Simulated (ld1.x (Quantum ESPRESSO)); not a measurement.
# A PAW potential for Sc, from input to tests

Aim: build the potential from the settings below, then test how well it stands in for the atom: other configurations, scattering, ghost states and the plane-wave cutoff that it needs.

Method: ld1.x (Quantum ESPRESSO) 7.5, PBE, scalar-relativistic.

## Step 1: Starting point

The settings as typed:

```json
{"element": "scandium (Sc, Z = 21)", "type": "PAW", "frozen core": "[Ar]", "valence charge": "3", "reference configuration": "3d1 4s0 4p0 (charge +2)", "partial waves": "4s (bound, empty): rcut 2.50, rcutus 3.15 bohr; 4s channel at -0.55 Ry: rcut 2.50, rcutus 3.15 bohr; 4p (bound, empty): rcut 1.95, rcutus 2.70 bohr; 4p channel at 3.6 Ry: rcut 1.95, rcutus 2.70 bohr; 3d (bound): rcut 1.75, rcutus 2.20 bohr; 3d channel at -1 Ry: rcut 1.75, rcutus 2.20 bohr; 4f channel at 0.3 Ry: rc 2.25 bohr", "local potential": "the f channel", "core correction": "Bessel-smoothed model core, default radius (core density twice the valence density)", "augmentation charge": "BESSEL, radius 1.50 bohr"}
```

An earlier all-electron run gives the scale for the radii.

All-electron outer shells of the reference configuration (PBE, scalar-relativistic, ld1.x):

```csv
shell,level (eV),outermost node (bohr),outermost maximum (bohr)
3p,-48.95,0.39,0.97
3d,-17.91,–,1.08
4s,-15.89,1.31,2.73
4p,-11.75,1.45,3.22
4f,-3.88,–,6.32
```

## Step 2: The generation run

Sc.in

```
 &input
   title='Sc', zed=21., rel=1, dft='PBE', iswitch=3,
   config='[Ar] 3d1 4s0 4p0 4f-2',
   nld=4, rlderiv=3.40, eminld=-3.0, emaxld=5.0, deld=0.02
 /
 &inputp
   pseudotype=3, lpaw=.true., tm=.true., lloc=3,
   nlcc=.true., new_core_ps=.true.,
   which_augfun='BESSEL', rmatch_augfun=1.50,
   file_pseudopw='Sc.UPF', file_wfcaegen='ae.wfc', file_wfcncgen='nc.wfc', file_beta='beta', file_chi='chi', file_wfcusgen='us.wfc'
 /
7
4S  1  0   0.00   0.00  2.50  3.15  0.0
4S  1  0   0.00  -0.55  2.50  3.15  0.0
4P  2  1   0.00   0.00  1.95  2.70  0.0
4P  2  1   0.00   3.60  1.95  2.70  0.0
3D  3  2   1.00   0.00  1.75  2.20  0.0
3D  3  2   0.00  -1.00  1.75  2.20  0.0
4F  4  3  -2.00   0.30  2.25  2.25  0.0
 &test
   configts(1)='3d1 4s0 4p0'
 /
```

The run is started by

```
$ ld1.x < Sc.in > Sc.out
```

Output in Sc.out (without the banner and most projector matrices):

```text
     Program LD1 v.7.5
     --------------------------- All-electron run ----------------------------

     Sc
     scalar relativistic calculation

     atomic number is 21.00
     dft =PBE   lsd =0 sic =0 latt =0  beta=0.20 tr2=1.0E-14
     Exchange-correlation= PBE
                           (   1   4   3   4   0   0   0)
     mesh =1173 r(mesh) = 100.03074 a.u. xmin = -7.00 dx = 0.01250
     1 Ry =  13.60569312 eV, c = 137.03599908

     n l     nl                  e(Ry)          e(Ha)          e(eV)
     1 0     1S 1( 2.00)      -324.3499      -162.1750     -4413.0055
     2 0     2S 1( 2.00)       -35.9993       -17.9996      -489.7949
     2 1     2P 1( 6.00)       -29.6750       -14.8375      -403.7489
     3 0     3S 1( 2.00)        -5.1744        -2.5872       -70.4019
     3 1     3P 1( 6.00)        -3.5979        -1.7989       -48.9515
     3 2     3D 1( 1.00)        -1.3165        -0.6583       -17.9120
     4 0     4S 1( 0.00)        -1.1679        -0.5839       -15.8898
     4 1     4P 1( 0.00)        -0.8636        -0.4318       -11.7501

     final scf error:  7.6E-15 reached in  21 iterations

     Etot =   -1526.669560 Ry,    -763.334780 Ha,  -20771.397535 eV

     Ekin =    1538.318665 Ry,     769.159333 Ha,   20929.891683 eV
     Encl =   -3605.262111 Ry,   -1802.631056 Ha,  -49052.089915 eV
     Eh   =     617.388729 Ry,     308.694364 Ha,    8400.001581 eV
     Exc  =     -77.114843 Ry,     -38.557421 Ha,   -1049.200884 eV

     normalization and overlap integrals

     s(1S/1S) =  1.000000  <r> =   0.0730  <r2> =    0.0072  r(max) =   0.0476
     s(2S/2S) =  1.000000  <r> =   0.3435  <r2> =    0.1396  r(max) =   0.2845
     s(2P/2P) =  1.000000  <r> =   0.3076  <r2> =    0.1169  r(max) =   0.2329
     s(3S/3S) =  1.000000  <r> =   1.0734  <r2> =    1.3282  r(max) =   0.9213
     s(3P/3P) =  1.000000  <r> =   1.1628  <r2> =    1.5897  r(max) =   0.9685
     s(3D/3D) =  1.000000  <r> =   1.5730  <r2> =    3.1451  r(max) =   1.0838
     s(4S/4S) =  1.000000  <r> =   3.0725  <r2> =   10.6484  r(max) =   2.7332
     s(4P/4P) =  1.000000  <r> =   3.6053  <r2> =   14.7114  r(max) =   3.2155

     ------------------------ End of All-electron run ------------------------

     --------------------- Generating PAW atomic setup --------------------

      Generating local pot.: lloc=3, matching radius rcloc =   2.2500

      Computing core charge for nlcc:

       r > 2.35 : true rho core
      Core charge pseudized with two Bessel functions
      Integrated core pseudo-charge :   3.94
      Wfc-us  4S rcutus= 3.176  Estimated cut-off energy=     4.69 Ry
      Wfc-us  4S rcutus= 3.176  Estimated cut-off energy=     6.10 Ry
      Wfc-us  4P rcutus= 2.733  Estimated cut-off energy=     9.58 Ry
      Wfc-us  4P rcutus= 2.733  Estimated cut-off energy=    20.08 Ry
      Wfc-us  3D rcutus= 2.183  Estimated cut-off energy=    24.39 Ry
      Wfc-us  3D rcutus= 2.183  Estimated cut-off energy=    27.37 Ry

     Required augmentation: BESSEL   radius:    1.500000
     Suggested rho cutoff for augmentation:  44.13 Ry

     Estimated PAW energy =  -77.649407 Ryd

     The PAW screened D coefficients
     1.76236     1.43515     0.00000     0.00000     0.00000     0.00000
     1.43515     1.17622     0.00000     0.00000     0.00000     0.00000
     0.00000     0.00000     0.20199     0.34106     0.00000     0.00000
     0.00000     0.00000     0.34106     0.89187     0.00000     0.00000
     0.00000     0.00000     0.00000     0.00000    -0.86809    -0.49578
     0.00000     0.00000     0.00000     0.00000    -0.49578    -0.28028

     The PAW descreened D coefficients (US)
    -0.45898    -0.36537     0.00000     0.00000     0.00000     0.00000
    -0.36537    -0.28735     0.00000     0.00000     0.00000     0.00000
     0.00000     0.00000     0.40595     0.43505     0.00000     0.00000
     0.00000     0.00000     0.43505     1.16295     0.00000     0.00000
     0.00000     0.00000     0.00000     0.00000     2.85228     1.79707
     0.00000     0.00000     0.00000     0.00000     1.79707     1.13276

     ------------------- End of pseudopotential generation -------------------

     [... the all-electron block is printed once more ...]


     Computing logarithmic derivative in   3.40160
     Computing logarithmic derivative in   3.40160
     Computing the partial wave expansion
     R is outside the sphere for l=    0 j= 0.00
     R is outside the sphere for l=    0 j= 0.00
     R is outside the sphere for l=    1 j= 0.00
     R is outside the sphere for l=    1 j= 0.00
     R is outside the sphere for l=    2 j= 0.00
     R is outside the sphere for l=    2 j= 0.00
       no projector for channel:   3

     ---------------------- Testing the pseudopotential ----------------------

     Sc
     scalar relativistic calculation

     atomic number is 21.00   valence charge is  3.00
     dft = SLA  PW   PBX  PBC   lsd =0 sic =0 latt =0  beta=0.20 tr2=1.0E-14
     mesh =1173 r(mesh) = 100.03074 xmin = -7.00 dx = 0.01250

     n l     nl             e AE (Ry)        e PS (Ry)    De AE-PS (Ry)
     3 2     3D   1( 1.00)       -1.31651       -1.31651        0.00000
     1 0     4S   1( 0.00)       -1.16788       -1.16788        0.00000
     2 1     4P   1( 0.00)       -0.86361       -0.86361        0.00000

     eps = 2.3E-17  iter =  3

     Etot =   -1526.669560 Ry,    -763.334780 Ha,  -20771.397535 eV
     Etotps =   -77.649407 Ry,     -38.824704 Ha,   -1056.474009 eV

     Ekin =       6.740959 Ry,       3.370479 Ha,      91.715413 eV
     Encl =      -7.862950 Ry,      -3.931475 Ha,    -106.980886 eV
     Ehrt =       0.587425 Ry,       0.293713 Ha,       7.992328 eV
     Ecxc =     -77.114841 Ry,     -38.557421 Ha,   -1049.200864 eV
     (Ecc =      -3.455591 Ry,      -1.727796 Ha,     -47.015715 eV)

     ---------------------- End of pseudopotential test ----------------------
```

It took 1.1 s on 1 thread of Neoverse-V2, shared host. This counts the later configuration tests of the new file too.

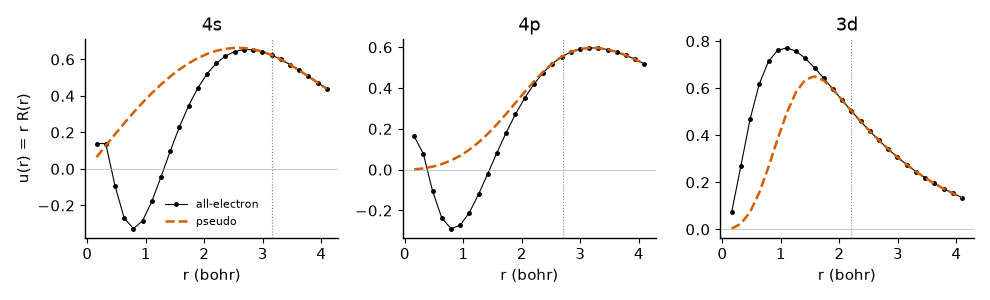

Bound waves of the atom and their pseudo partners (4s, 4p, 3d), with the matching radii dotted. The curves join 26 sampled radii, too few to resolve the innermost nodes.

## Step 3: Testing the new file in other configurations

Sc.test.in

```
 &input
   title='Sc', zed=21., rel=1, dft='PBE', iswitch=2,
   config='[Ar] 3d1 4s0 4p0 4f-2'
 /
 &test
   file_pseudo='Sc.UPF', nconf=8,
   configts(1)='3d1 4s0 4p0',
   configts(2)='3d1 4s2 4p0',
   configts(3)='3d1 4s1 4p0',
   configts(4)='3d1 4s1.5 4p0',
   configts(5)='3d0 4s2 4p1',
   configts(6)='3d2 4s1 4p0',
   configts(7)='3d0 4s2 4p0',
   configts(8)='3d1 4s0 4p2'
 /
```

The run is started by

```
$ ld1.x < Sc.test.in > Sc.test.out
```

Sc.test.out, the pseudopotential blocks:

```text
     ---------------------- Testing the pseudopotential ----------------------

     Sc
     scalar relativistic calculation

     atomic number is 21.00   valence charge is  3.00
     dft =SLA  PW   PBX  PBC   lsd =0 sic =0 latt =0  beta=0.20 tr2=1.0E-14
     mesh =1173 r(mesh) = 100.03074 xmin = -7.00 dx = 0.01250

     n l     nl             e AE (Ry)        e PS (Ry)    De AE-PS (Ry)
     3 2     3D   1( 1.00)       -1.31651       -1.31651        0.00000
     1 0     4S   1( 0.00)       -1.16788       -1.16788        0.00000
     2 1     4P   1( 0.00)       -0.86361       -0.86361        0.00000

     eps = 2.3E-17  iter =  3

     Etot =   -1526.669560 Ry,    -763.334780 Ha,  -20771.397535 eV
     Etotps =   -77.649407 Ry,     -38.824704 Ha,   -1056.474009 eV

     Ekin =       6.740959 Ry,       3.370479 Ha,      91.715413 eV
     Encl =      -7.862950 Ry,      -3.931475 Ha,    -106.980886 eV
     Ehrt =       0.587425 Ry,       0.293713 Ha,       7.992328 eV
     Ecxc =     -77.114841 Ry,     -38.557421 Ha,   -1049.200864 eV
     (Ecc =      -3.455591 Ry,      -1.727796 Ha,     -47.015715 eV)

     ---------------------- End of pseudopotential test ----------------------

     ---------------------- Testing the pseudopotential ----------------------

     Sc
     scalar relativistic calculation

     atomic number is 21.00   valence charge is  3.00
     dft =SLA  PW   PBX  PBC   lsd =0 sic =0 latt =0  beta=0.20 tr2=1.0E-14
     mesh =1173 r(mesh) = 100.03074 xmin = -7.00 dx = 0.01250

     n l     nl             e AE (Ry)        e PS (Ry)    De AE-PS (Ry)
     3 2     3D   1( 1.00)       -0.23765       -0.23179       -0.00585  !
     1 0     4S   1( 2.00)       -0.30744       -0.30724       -0.00020
     2 1     4P   1( 0.00)       -0.10784       -0.10856        0.00073

     eps = 5.5E-15  iter = 13

     Etot =   -1528.114898 Ry,    -764.057449 Ha,  -20791.062354 eV
     Etotps =   -79.093509 Ry,     -39.546754 Ha,   -1076.122006 eV
     dEtot_ae =      -1.445338 Ry
     dEtot_ps =      -1.444101 Ry,   Delta E=      -0.001236 Ry

     Ekin =       8.565982 Ry,       4.282991 Ha,     116.546124 eV
     Encl =     -12.536912 Ry,      -6.268456 Ha,    -170.573382 eV
     Ehrt =       2.655356 Ry,       1.327678 Ha,      36.127963 eV
     Ecxc =     -77.777935 Ry,     -38.888967 Ha,   -1058.222710 eV
     (Ecc =      -3.455591 Ry,      -1.727796 Ha,     -47.015715 eV)

     ---------------------- End of pseudopotential test ----------------------

     ---------------------- Testing the pseudopotential ----------------------

     Sc
     scalar relativistic calculation

     atomic number is 21.00   valence charge is  3.00
     dft =SLA  PW   PBX  PBC   lsd =0 sic =0 latt =0  beta=0.20 tr2=1.0E-14
     mesh =1173 r(mesh) = 100.03074 xmin = -7.00 dx = 0.01250

     n l     nl             e AE (Ry)        e PS (Ry)    De AE-PS (Ry)
     3 2     3D   1( 1.00)       -0.73259       -0.72510       -0.00749  !
     1 0     4S   1( 1.00)       -0.71496       -0.71407       -0.00088
     2 1     4P   1( 0.00)       -0.46454       -0.46449       -0.00006

     eps = 9.7E-15  iter =  9

     Etot =   -1527.608007 Ry,    -763.804003 Ha,  -20784.165754 eV
     Etotps =   -78.587131 Ry,     -39.293565 Ha,   -1069.232384 eV
     dEtot_ae =      -0.938447 Ry
     dEtot_ps =      -0.937723 Ry,   Delta E=      -0.000723 Ry

     Ekin =       8.091659 Ry,       4.045830 Ha,     110.092629 eV
     Encl =     -10.670842 Ry,      -5.335421 Ha,    -145.184206 eV
     Ehrt =       1.462678 Ry,       0.731339 Ha,      19.900752 eV
     Ecxc =     -77.470626 Ry,     -38.735313 Ha,   -1054.041560 eV
     (Ecc =      -3.455591 Ry,      -1.727796 Ha,     -47.015715 eV)

     ---------------------- End of pseudopotential test ----------------------

     ---------------------- Testing the pseudopotential ----------------------

     Sc
     scalar relativistic calculation

     atomic number is 21.00   valence charge is  3.00
     dft =SLA  PW   PBX  PBC   lsd =0 sic =0 latt =0  beta=0.20 tr2=1.0E-14
     mesh =1173 r(mesh) = 100.03074 xmin = -7.00 dx = 0.01250

     n l     nl             e AE (Ry)        e PS (Ry)    De AE-PS (Ry)
     3 2     3D   1( 1.00)       -0.47295       -0.46573       -0.00722  !
     1 0     4S   1( 1.50)       -0.50481       -0.50426       -0.00055
     2 1     4P   1( 0.00)       -0.27901       -0.27942        0.00041

     eps = 8.4E-15  iter = 14

     Etot =   -1527.912469 Ry,    -763.956235 Ha,  -20788.308178 eV
     Etotps =   -78.891249 Ry,     -39.445624 Ha,   -1073.370121 eV
     dEtot_ae =      -1.242909 Ry
     dEtot_ps =      -1.241841 Ry,   Delta E=      -0.001068 Ry

     Ekin =       8.416912 Ry,       4.208456 Ha,     114.517922 eV
     Encl =     -11.706673 Ry,      -5.853337 Ha,    -159.277406 eV
     Ehrt =       2.029829 Ry,       1.014915 Ha,      27.617237 eV
     Ecxc =     -77.631317 Ry,     -38.815658 Ha,   -1056.227874 eV
     (Ecc =      -3.455591 Ry,      -1.727796 Ha,     -47.015715 eV)

     ---------------------- End of pseudopotential test ----------------------
```

4 tests gave no usable energy difference (3d0 4s2 4p1; 3d2 4s1 4p0; 3d0 4s2 4p0; 3d1 4s0 4p2); the test run stopped with "negative rho".

Excitation and ionisation energies from 3d1 4s0 4p0, with the error of the potential.

| valence configuration | charge | ΔE all-electron (eV) | error AE − PS (meV) |
| --- | --- | --- | --- |
| 3d1 4s2 4p0 | 0 | -19.665 | -17 |
| 3d1 4s1 4p0 | +1 | -12.768 | -9.8 |
| 3d1 4s1.5 4p0 | +0.5 | -16.911 | -15 |

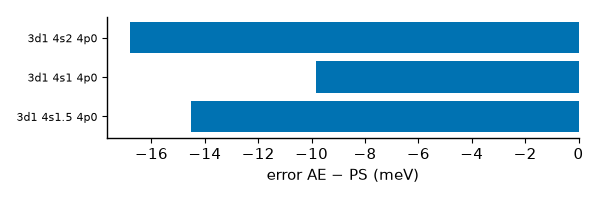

Error of the potential in each test configuration.

## Step 4: Does it scatter like the atom?

Taken from the files of the generation run. The phase is arctan(r·u′/u) with u = r·R, unwrapped, with energies in Ry. A pole is an energy at which the radial function vanishes at the test radius. The pseudo phase is shifted by a multiple of π to meet the all-electron one at the reference energy. Levels narrower than the energy grid can be missing from the poles. The last column is the largest difference on the grid between −1 and +1 Ry.

| channel | radius (bohr) | reference (Ry) | poles AE | poles PS | window around the reference with phases within 0.05 rad (Ry) | largest difference near zero (rad) |
| --- | --- | --- | --- | --- | --- | --- |
| s | 3.40 | -1.17 | -0.27, 4.61 | -2.83, -0.27, 4.04 | -2.8 to 1.7 | 0.000 |
| p | 3.40 | -0.86 | 0.39 | 0.35, 4.19 | below 2.0 | 0.011 |
| d | 3.40 | -1.32 | -1.23, 1.52 | -1.23, 1.53 | below 3.0 | 0.002 |
| f | 3.40 | 0.30 | 1.60 | 1.60 | below 3.1 | 0.000 |

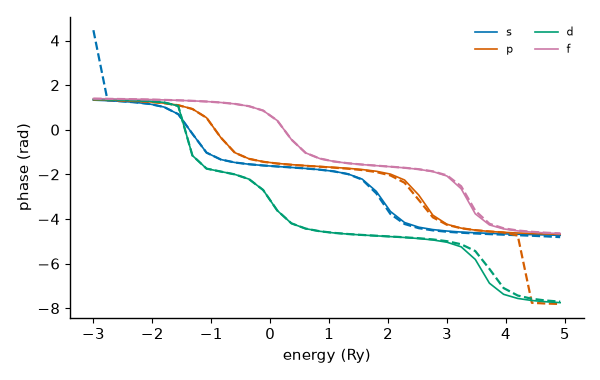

All-electron (solid) and pseudo (dashed) phases against energy.

## Step 5: Plane-wave convergence, by spherical Bessel functions

This step uses the generator's waves and projectors in a separate script. Basis: spherical Bessel functions vanishing at 20 bohr, q² up to the cutoff; potential fixed at the reference.

All-electron valence levels (Ry): 4s -1.1679, 4p -0.8636, 3d -1.3165. The lowest levels of each channel (Ry) by cutoff; the last column sums, over occupied levels, occupation times the distance from the level at 400 Ry. A positive value at high cutoff is not a bound level.

```tsv
cutoff (Ry)	s #1	s #2	p #1	d #1	f #1	Σ f·Δε (mRy)
8	-1.2306	-1.1678	-0.8635	-0.9890	-0.2842	327.5
10	-1.9870	-1.1679	-0.8636	-1.1308	-0.2844	185.7
12	-2.4304	-1.1679	-0.8636	-1.2335	-0.2845	83.0
15	-2.6561	-1.1679	-0.8636	-1.2874	-0.2846	29.1
18	-2.7848	-1.1679	-0.8636	-1.3130	-0.2846	3.5
21	-2.8117	-1.1679	-0.8636	-1.3158	-0.2847	0.7
25	-2.8214	-1.1679	-0.8636	-1.3162	-0.2847	0.3
30	-2.8246	-1.1679	-0.8636	-1.3162	-0.2847	0.3
400	-2.8262	-1.1679	-0.8636	-1.3165	-0.2847	0.0
```

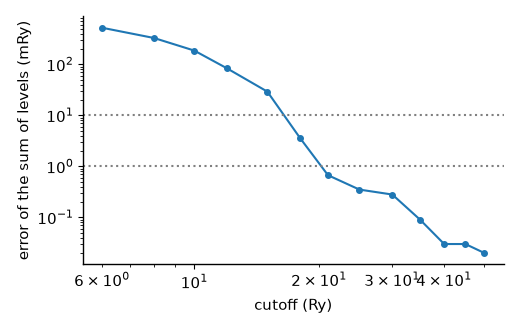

Occupation-weighted error of the valence levels against the cutoff; the dotted lines mark 10 and 1 mRy.

The sum stays within 10 mRy from 18 Ry and within 1 mRy from 21 Ry. The sum leaves out empty levels, which can need more. Ghost test: ghost state, bound below the all-electron valence or empty levels of the same l: s at -38.5 eV.

## Step 6: Results

| quantity | value |
| --- | --- |
| cutoffs for 10 and 1 mRy, occupied levels | 18 Ry and 21 Ry |
| bound ghosts | s at -38.45 eV |
| largest test error (AE − PS) | -17 meV, for 3d1 4s2 4p0 (4 tests unsolved) |
| largest phase difference near zero energy, channels read | 0.011 rad |
| lowest eigenvalue of the overlap (Bessel basis) | 0.251 (s) |

**Reading.** A bound ghost (s) makes it unfit for use: electrons can fall into a state that the atom doesn't have. By total energies transferability is good where solved: the largest error is 17 meV on 19.7 eV, for 3d1 4s2 4p0. Atomic tests can pass in spite of a ghost, since they solve only for the levels asked. The test run broke off, so later configurations gave nothing; the verdict rests on few tests. The potential is soft on the atom at that tolerance: the looser tolerance needs 18 Ry. Near zero energy the phases of the channels with partial waves agree within 0.011 rad. The pseudo curves have a pole with no partner nearby in the atom's: s at -2.83 Ry. These are tests on the free atom; a crystal test is still owed.
